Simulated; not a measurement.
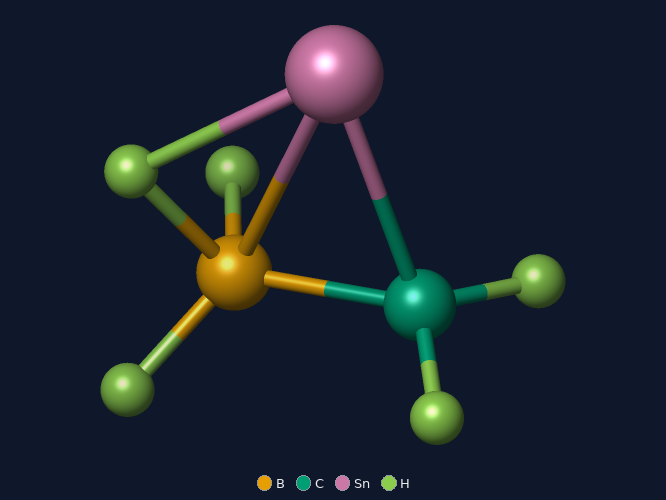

The computed structure is the end point of a PBE-D4/def2-SVP optimisation. No frequency run is at hand to confirm it as a minimum. Level of theory: RKS PBE-D4/def2-SVP, core potentials on Sn.

What is the dispersion correction?

Answer. −14.9 kJ/mol.

Give the dipole moment at this level.

Answer. 3.39 D.

The run behind this (8 atoms in its input) took 50 s of wall time on 2 threads of Arm Neoverse V1. The host was shared, and the program was a development build.
